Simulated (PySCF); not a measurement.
# C₅H₁₀Ga−: NMR shifts at several levels of theory

Aim: compute the NMR shifts of C₅H₁₀Ga− (`C=[CH][GaH2-][CH]1CC1`) at several levels, and see how far they spread and what each costs.

The runs use PySCF 2.14.0, with density-fitted response routines of our own; the level of theory stands in each step. All values are computed, except where a source is named. Atoms are numbered from 0 throughout.

## 1. The starting structure

16 atoms, charge -1, multiplicity 1; geometry from: UFF.

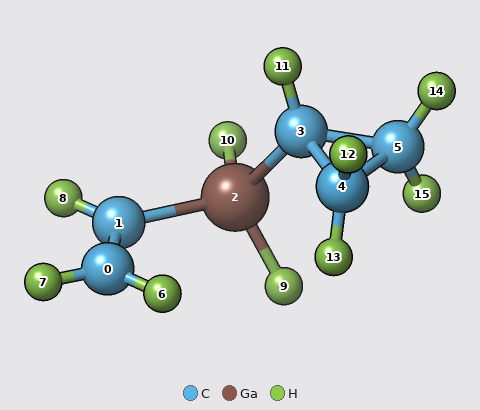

The starting geometry (carbon blue, gallium brown, hydrogen green), atoms numbered.

## 2. Geometry optimisation at PBE0-D3(BJ)/def2-SVP

The job: settings as JSON, then the geometry in Å.

```
{"job": {"xc": "PBE0", "basis": "def2-SVP", "d3": "d3bj", "grid": 1, "kind": "geom"}, "charge": -1, "multiplicity": 1}
C      2.420628     1.040259     0.140311
C      1.905715     0.378596     1.175505
Ga     0.387605    -0.867839     0.939073
C     -1.184690     0.140671     0.193964
C     -1.162104     0.339783    -1.312558
C     -2.109876    -0.671836    -0.696606
H      2.017724     0.909027    -0.858813
H      3.252755     1.720429     0.289439
H      2.317483     0.519073     2.169533
H      0.813194    -2.038793    -0.081002
H     -0.011382    -1.506783     2.361573
H     -1.698951     0.959088     0.740773
H     -1.659095     1.268865    -1.663506
H     -0.303909    -0.116822    -1.850000
H     -3.171138    -0.344862    -0.680938
H     -1.813961    -1.728856    -0.866749
```

Command:

```
> OMP_NUM_THREADS=1 python probes_run.py task.json out
```

The driver reads the jobs from task.json and runs them one after another.

Output:

```text
step   0  E = -2120.47888085  max force = 0.014338
step   1  E = -2120.48555419  max force = 0.012814
step   2  E = -2120.48829833  max force = 0.009010
step   3  E = -2120.48868889  max force = 0.004327
step   4  E = -2120.48887315  max force = 0.000748
step   5  E = -2120.48890069  max force = 0.000736
step   6  E = -2120.48891015  max force = 0.000193
optimisation converged
```

Run time: 2 min. Hardware: 1 thread, shared host.

Relaxation path:

```csv
step,energy from step 0 (eV),largest force component (eV/Å)
0,0.0000,0.7373
1,-0.1816,0.6589
2,-0.2563,0.4633
3,-0.2669,0.2225
4,-0.2719,0.0385
5,-0.2727,0.0378
6,-0.2729,0.0099
```

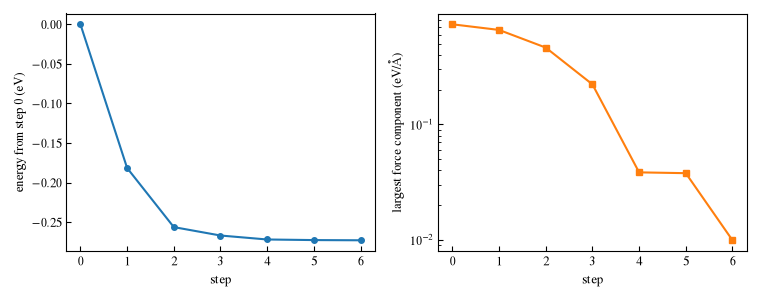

Energy and largest force along the relaxation.

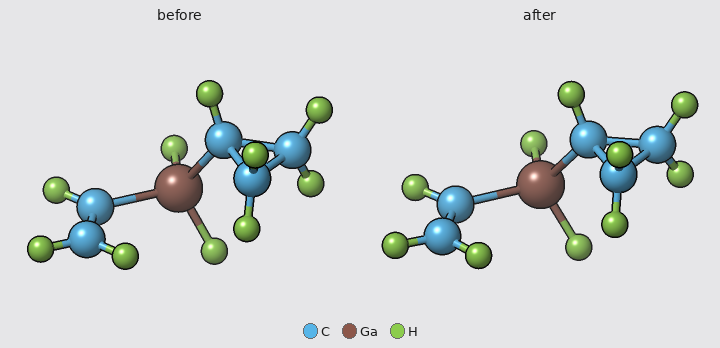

Before and after, at one scale.

Distances of close pairs at the start and the end, largest changes first:

```csv
bond,before (Å),after (Å),change (Å)
C1–Ga2,1.978,2.034,+0.055
C1–H8,1.085,1.105,+0.020
C0–H7,1.085,1.103,+0.018
C4–C5,1.517,1.501,-0.016
Ga2–H9,1.610,1.626,+0.016
C0–H6,1.085,1.100,+0.014
Ga2–H10,1.610,1.624,+0.014
C4–H13,1.111,1.097,-0.014
```

The final coordinates are the input of the step that follows.

```csv
at the end point,value
point group (found at 0.08 Å tolerance),C1
"rotational constants (GHz, main isotopes)","3.783, 1.531, 1.175"
```

## 3. Nuclear shieldings: WP04/pcSseg-1

The job: settings as JSON, then the geometry in Å.

```
{"job": {"kind": "nmr", "xc": "WP04", "basis": "pcSseg-1", "pop": false}, "charge": -1, "multiplicity": 1}
C      2.527154     1.105070     0.206599
C      1.947991     0.391609     1.183422
Ga     0.389786    -0.897682     0.970255
C     -1.183765     0.070265     0.141667
C     -1.235458     0.299091    -1.347824
C     -2.184375    -0.671349    -0.707883
H      2.188438     1.029608    -0.836801
H      3.363529     1.804996     0.373248
H      2.375920     0.555706     2.189087
H      0.769967    -2.081093    -0.077936
H      0.009761    -1.495600     2.431296
H     -1.627986     0.891169     0.722501
H     -1.654223     1.235185    -1.739789
H     -0.419424    -0.102472    -1.961008
H     -3.245465    -0.391672    -0.668712
H     -2.021850    -1.742832    -0.878120
```

With the program's defaults for keys left out, this is: GIAO WP04/pcSseg-1 NMR shielding, non-relativistic, gas phase.

Output:

```text
coarse grid: 58040 points
cycle   1  E = -2136.8415017373  dE = -2.769e-01  |g| = 8.511e-01  |ddm| = 3.633e+00
cycle   2  E = -2136.6654971537  dE =  1.760e-01  |g| = 1.160e+00  |ddm| = 2.196e+00
cycle   3  E = -2137.0265615161  dE = -3.611e-01  |g| = 1.447e-01  |ddm| = 1.435e+00
cycle   4  E = -2137.0299368240  dE = -3.375e-03  |g| = 9.327e-02  |ddm| = 1.766e-01
cycle   5  E = -2137.0320823056  dE = -2.145e-03  |g| = 2.308e-02  |ddm| = 8.375e-02
cycle   6  E = -2137.0322175355  dE = -1.352e-04  |g| = 8.329e-03  |ddm| = 2.749e-02
cycle   7  E = -2137.0322355295  dE = -1.799e-05  |g| = 1.048e-03  |ddm| = 8.359e-03
cycle   8  E = -2137.0322358088  dE = -2.793e-07  |g| = 4.941e-04  |ddm| = 1.714e-03
final grid: 123056 points
cycle   9  E = -2137.0321844072  dE = -1.789e-07  |g| = 7.844e-04  |ddm| = 4.337e-03
cycle  10  E = -2137.0321842500  dE =  1.572e-07  |g| = 1.188e-03  |ddm| = 1.478e-03
cycle  11  E = -2137.0321845240  dE = -2.740e-07  |g| = 1.196e-04  |ddm| = 8.738e-04
cycle  12  E = -2137.0321845277  dE = -3.663e-09  |g| = 2.408e-05  |ddm| = 1.125e-04
cycle  13  E = -2137.0321845278  dE = -1.296e-10  |g| = 9.833e-06  |ddm| = 3.138e-05
converged SCF energy = -2137.0321845278

GIAO shielding tensors (ppm)
atom      isotropic    diamagn.    paramagn.     s11        s22        s33       span
  0 C       48.410     255.340    -206.930    -74.343     82.333    137.241    211.584
  1 C       -4.532     257.941    -262.473   -159.612    -12.059    158.075    317.688
  2 Ga    1542.684    2642.348   -1099.665   1503.114   1529.742   1595.195     92.081
  3 C      172.420     250.477     -78.057    132.547    171.015    213.698     81.150
  4 C      167.062     252.219     -85.157    136.822    157.244    207.121     70.298
  5 C      168.102     255.613     -87.511    138.548    157.571    208.187     69.640
  6 H       26.427      35.172      -8.744     23.458     24.891     30.932      7.474
  7 H       26.162      28.728      -2.566     23.010     25.040     30.436      7.426
  8 H       24.816      30.783      -5.967     19.767     26.161     28.519      8.752
  9 H       29.302      31.496      -2.193     24.136     25.775     37.996     13.860
 10 H       28.609      30.330      -1.722     22.883     24.508     38.435     15.553
 11 H       32.810      33.458      -0.648     26.874     29.690     41.867     14.993
 12 H       31.662      31.632       0.030     26.099     28.158     40.728     14.628
 13 H       31.599      33.642      -2.044     25.725     29.992     39.079     13.353
 14 H       31.788      30.772       1.017     25.969     28.351     41.045     15.076
 15 H       31.786      32.517      -0.730     25.379     30.429     39.552     14.173
```

Wall time 40 s (1 thread, shared host).

The references, computed at this level on geometries of the same kind, shield at (ppm): 1H TMS 31.56, 13C TMS 172.4, 71Ga GaH4- 1667. Their shielding less the atom's gives the shift. The references are single molecules in the gas phase. Shifts against hydride references such as AlH4− lie on their own scale. Atoms listed in one row are averaged.

```csv
atoms,environment,σ (ppm),δ (ppm)
C1,alkene CH,-4.5,177.0
C0,terminal =CH2 carbon,48.4,124.0
"C4, C5",three-membered-ring carbon,167.6,4.9
C3,three-membered-ring carbon,172.4,0.0
H8,hydrogen on an alkene CH,24.82,6.75
H7,hydrogen on a terminal =CH2 carbon,26.16,5.40
H6,hydrogen on a terminal =CH2 carbon,26.43,5.14
"H9, H10",hydrogen on a Ga bonded to 2 C,28.96,2.61
"H13, H15",hydrogen on a three-membered-ring carbon,31.69,-0.13
"H12, H14",hydrogen on a three-membered-ring carbon,31.73,-0.16
H11,hydrogen on a three-membered-ring carbon,32.81,-1.25
Ga2,"Ga bonded to 2 C, 2 H",1543,124
```

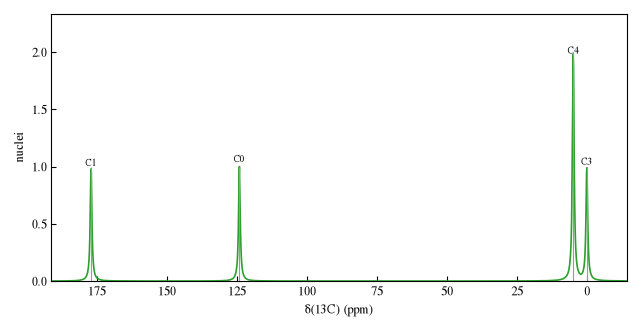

13C lines at the computed shifts, without couplings. Lines are broadened to a width of 0.71 ppm (Lorentzian).

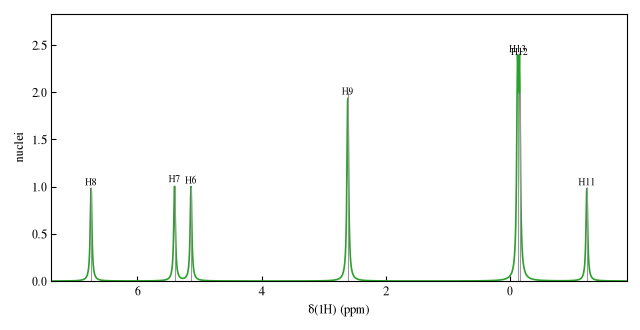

1H lines at the computed shifts, without couplings. Lines are broadened to a width of 0.03 ppm (Lorentzian).

Ring of atoms C3, C4, C5: NICS(0) -42.1, NICS(1) -8.1, NICS(1)zz -22.0 ppm (means of both faces).

In rings of three or four atoms NICS is ruled by the nearby σ bonds, so it says little on aromaticity.

## 4. Nuclear shieldings: B97-2/pcSseg-1

Same as in step 3 but for these lines:

```diff
@@ -1,2 +1,2 @@
-{"job": {"kind": "nmr", "xc": "WP04", "basis": "pcSseg-1", "pop": false}, "charge": -1, "multiplicity": 1}
+{"job": {"kind": "nmr", "xc": "B97-2", "basis": "pcSseg-1", "pop": false}, "charge": -1, "multiplicity": 1}
 C      2.527154     1.105070     0.206599
```

With the program's defaults for keys left out, this is: GIAO B97-2/pcSseg-1 NMR shielding, non-relativistic, gas phase.

Output:

```text
coarse grid: 58040 points
cycle   1  E = -2121.4418178670  dE = -1.983e-01  |g| = 9.175e-01  |ddm| = 3.593e+00
cycle   2  E = -2121.3751436006  dE =  6.667e-02  |g| = 1.071e+00  |ddm| = 1.669e+00
cycle   3  E = -2121.5624622870  dE = -1.873e-01  |g| = 1.204e-01  |ddm| = 9.769e-01
cycle   4  E = -2121.5651869679  dE = -2.725e-03  |g| = 5.980e-02  |ddm| = 1.359e-01
cycle   5  E = -2121.5660233072  dE = -8.363e-04  |g| = 1.571e-02  |ddm| = 5.666e-02
cycle   6  E = -2121.5660889871  dE = -6.568e-05  |g| = 4.256e-03  |ddm| = 1.948e-02
cycle   7  E = -2121.5660937814  dE = -4.794e-06  |g| = 8.138e-04  |ddm| = 4.820e-03
final grid: 123056 points
cycle   8  E = -2121.5660234484  dE = -1.846e-08  |g| = 1.090e-03  |ddm| = 3.370e-03
cycle   9  E = -2121.5660231937  dE =  2.547e-07  |g| = 1.594e-03  |ddm| = 2.657e-03
cycle  10  E = -2121.5660237374  dE = -5.437e-07  |g| = 9.438e-05  |ddm| = 1.429e-03
cycle  11  E = -2121.5660237395  dE = -2.086e-09  |g| = 2.120e-05  |ddm| = 1.128e-04
cycle  12  E = -2121.5660237396  dE = -1.169e-10  |g| = 7.357e-06  |ddm| = 3.226e-05
converged SCF energy = -2121.5660237396

GIAO shielding tensors (ppm)
atom      isotropic    diamagn.    paramagn.     s11        s22        s33       span
  0 C       59.712     254.147    -194.434    -59.319     90.959    147.497    206.816
  1 C       10.957     255.958    -245.000   -137.044      0.591    169.325    306.368
  2 Ga    1543.037    2637.419   -1094.382   1495.088   1526.017   1608.005    112.917
  3 C      187.347     247.656     -60.310    150.777    184.709    226.553     75.777
  4 C      179.932     250.218     -70.286    149.964    170.839    218.993     69.029
  5 C      181.175     254.070     -72.895    151.868    171.279    220.379     68.510
  6 H       25.849      34.036      -8.188     22.768     24.332     30.445      7.678
  7 H       25.495      28.745      -3.250     22.098     24.313     30.075      7.977
  8 H       24.190      30.539      -6.349     19.427     25.325     27.819      8.391
  9 H       28.524      30.028      -1.504     23.258     24.927     37.388     14.130
 10 H       27.757      29.310      -1.553     21.919     23.580     37.773     15.854
 11 H       32.638      32.572       0.066     26.157     29.079     42.680     16.523
 12 H       31.366      31.299       0.067     25.454     27.402     41.241     15.787
 13 H       31.387      32.406      -1.020     25.100     29.550     39.510     14.410
 14 H       31.516      31.033       0.483     25.306     27.644     41.597     16.291
 15 H       31.610      31.952      -0.343     24.759     30.032     40.038     15.279
```

Wall time 39 s (1 thread, shared host).

Key values: δ C1 172.7, C0 124.0, C4 3.1, C3 -3.7, H8 7.18, H7 5.88 ppm (means over like atoms).

## 5. Nuclear shieldings: BHandHLYP/pcSseg-1

Same as in step 4 but for these lines:

```diff
@@ -1,2 +1,2 @@
-{"job": {"kind": "nmr", "xc": "B97-2", "basis": "pcSseg-1", "pop": false}, "charge": -1, "multiplicity": 1}
+{"job": {"kind": "nmr", "xc": "BHandHLYP", "basis": "pcSseg-1", "pop": false}, "charge": -1, "multiplicity": 1}
 C      2.527154     1.105070     0.206599
```

With the program's defaults for keys left out, this is: GIAO BHandHLYP/pcSseg-1 NMR shielding, non-relativistic, gas phase.

Output:

```text
coarse grid: 58040 points
cycle   1  E = -2120.8847346533  dE = -6.567e-02  |g| = 7.856e-01  |ddm| = 3.528e+00
cycle   2  E = -2120.9068247049  dE = -2.209e-02  |g| = 6.987e-01  |ddm| = 1.076e+00
cycle   3  E = -2120.9695122999  dE = -6.269e-02  |g| = 7.386e-02  |ddm| = 5.019e-01
cycle   4  E = -2120.9704278268  dE = -9.155e-04  |g| = 2.502e-02  |ddm| = 6.907e-02
cycle   5  E = -2120.9705662260  dE = -1.384e-04  |g| = 7.524e-03  |ddm| = 2.564e-02
cycle   6  E = -2120.9705813456  dE = -1.512e-05  |g| = 2.583e-03  |ddm| = 8.303e-03
cycle   7  E = -2120.9705829099  dE = -1.564e-06  |g| = 5.808e-04  |ddm| = 3.113e-03
final grid: 123056 points
cycle   8  E = -2120.9705514972  dE = -1.104e-07  |g| = 4.548e-04  |ddm| = 1.751e-03
cycle   9  E = -2120.9705515164  dE = -1.922e-08  |g| = 3.929e-04  |ddm| = 8.455e-04
cycle  10  E = -2120.9705515582  dE = -4.182e-08  |g| = 2.656e-05  |ddm| = 3.489e-04
cycle  11  E = -2120.9705515585  dE = -2.747e-10  |g| = 1.790e-05  |ddm| = 7.392e-05
converged SCF energy = -2120.9705515585

GIAO shielding tensors (ppm)
atom      isotropic    diamagn.    paramagn.     s11        s22        s33       span
  0 C       56.542     253.704    -197.162    -73.943     94.057    149.511    223.454
  1 C        3.994     256.458    -252.464   -155.606     -4.530    172.117    327.723
  2 Ga    1591.926    2635.423   -1043.497   1545.880   1574.343   1655.557    109.677
  3 C      189.894     247.620     -57.726    151.791    186.656    231.235     79.444
  4 C      182.260     249.636     -67.375    151.635    172.315    222.832     71.197
  5 C      183.468     253.647     -70.180    153.688    172.685    224.030     70.342
  6 H       26.035      34.051      -8.016     22.839     24.484     30.782      7.943
  7 H       25.769      28.795      -3.026     22.287     24.423     30.596      8.309
  8 H       24.341      30.632      -6.291     19.611     25.353     28.058      8.447
  9 H       28.743      30.094      -1.351     23.417     25.112     37.701     14.284
 10 H       27.990      29.378      -1.388     22.088     23.771     38.112     16.024
 11 H       32.870      32.703       0.167     26.228     29.131     43.252     17.024
 12 H       31.523      31.375       0.148     25.542     27.349     41.679     16.137
 13 H       31.526      32.394      -0.868     25.157     29.462     39.960     14.802
 14 H       31.666      31.182       0.485     25.378     27.573     42.048     16.670
 15 H       31.741      31.999      -0.258     24.799     29.937     40.487     15.688
```

It took 38 s on 1 thread, shared host.

This run: δ C1 180.0, C0 127.4, C4 1.1, C3 -5.9, H8 7.10, H7 5.67 ppm (means over like atoms).

[end of part 1 of 2]
